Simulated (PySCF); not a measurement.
C$_{4}$H$_{10}$BFSi (SMILES BC[SiH2]CC(=C)F)

Input

```
{"job": {"kind": "uv", "xc": "CAM-B3LYP", "basis": "def2-SVPD", "nstates": 8, "ntriplets": 3}, "charge": 0, "multiplicity": 1}
B     -2.562102    -0.664245     1.049003
C     -2.271313     0.456110     0.024297
Si    -0.502105     0.214687    -0.675247
C      0.768368     0.417904     0.747908
C      2.153051     0.276641     0.244581
C      3.017474    -0.696468     0.464404
F      2.515588     1.299109    -0.575904
H     -3.016245    -1.682691     0.692942
H     -2.300091    -0.518980     2.181354
H     -2.930747     0.436371    -0.841043
H     -2.306414     1.459618     0.447049
H     -0.260515     1.246236    -1.691365
H     -0.319229    -1.117884    -1.265211
H      0.592309    -0.317505     1.529981
H      0.654551     1.411757     1.184742
H      3.993858    -0.690235     0.015510
H      2.766564    -1.518396     1.106551
```

Run with:

```sh
OMP_NUM_THREADS=1 python probes_run.py task.json out
```

Geometry: GFN2-xTB.

These are results of PySCF 2.14.0, CAM-B3LYP/def2-SVPD, SCF density, gas phase, not measurements.

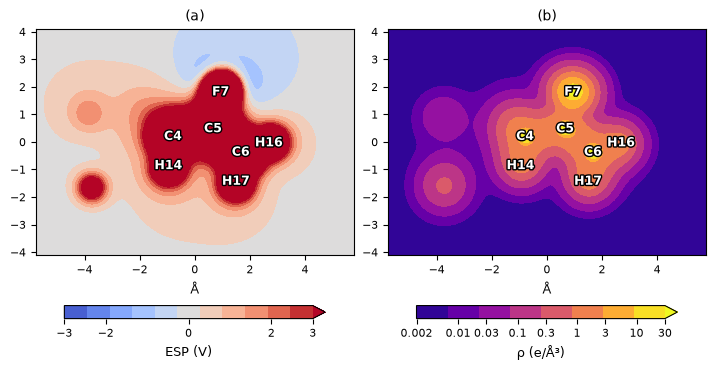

Figure 1. (a) molecular electrostatic potential; (b) total electron density on the plane of atoms C5, C6 and H17.

What do the fields say about this system?

The plane passes through C, F and H nuclei.
C–C (1.32 Å): ρ is about 2.4 e/Å³ halfway.
C–F (1.36 Å): the density is about 2.2 e/Å³ at the midpoint, with its minimum of 1.6 e/Å³ about 0.5 Å from C.
C–H (1.07 Å): ρ is about 2 e/Å³ halfway.
C–C (1.48 Å): ρ at the midpoint is about 1.8 e/Å³.
In this plane, outside the dense part of the molecule, the potential is most negative (−1.0 V) near F7.

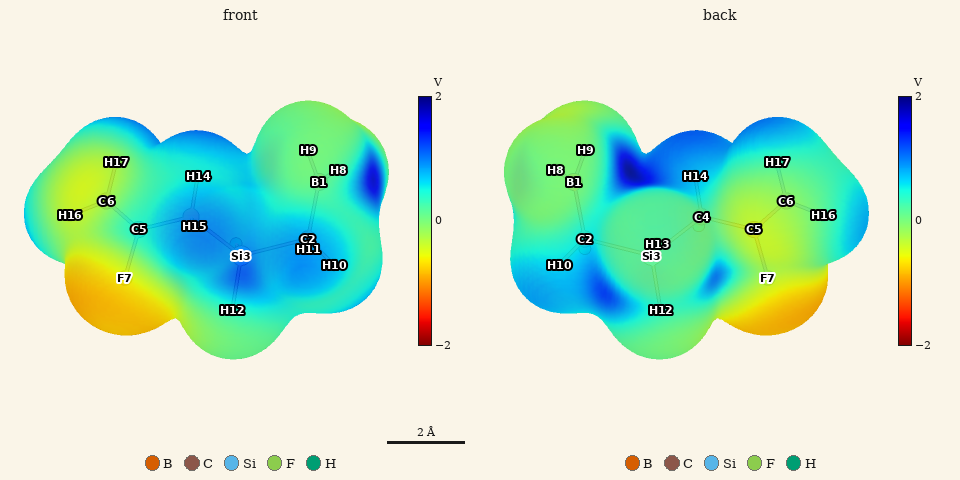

Figure 2. The electrostatic potential painted on the density surface at 0.002 e/bohr³, seen from the front and from behind; the colour scale runs from red (negative) to blue (positive).

Describe the electrostatic potential map.

The most negative region (about −0.9 V) lies over F7, the most positive (about +1.6 V) over B1 and Si3.

How polar is the molecule by this calculation?

Its dipole moment is 1.18 D.

The TDDFT CAM-B3LYP/def2-SVPD run behind this (17 atoms in its input) took 65 s of wall time on one thread of Arm Neoverse V1, with a peak memory of 1 GiB. The host was shared with other jobs.
